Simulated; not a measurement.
# Layer-resolved density of states of three layers of puckered GeS

The density of states of three layers of puckered GeS, projected onto the atoms of each layer (PBE-D3(BJ), 10 × 12 k-points in the plane). Symbols along the top name the layers, the dashed line is the valence edge. The brightest or darkest 1 % of values share one colour.

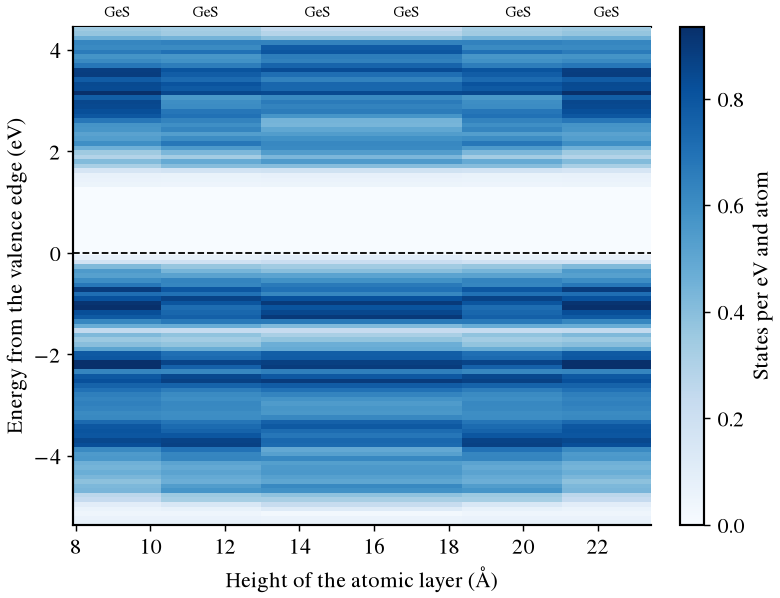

On this mesh of k-points the gap is 1.29 eV, and no layer has states in it. Only some of the empty bands were computed, so the map stops below the last of them and may lack states near its top. Whether such a sheet can be made isn't tested here.

The run (SCF, bands and DOS, PBE-D3(BJ), GeS, 12 atoms, k-mesh 10×12×1, cutoff 420 eV) took 2.4 min on 4 threads of Intel Xeon at 2.50GHz (Skylake/Cascade Lake), shared host.
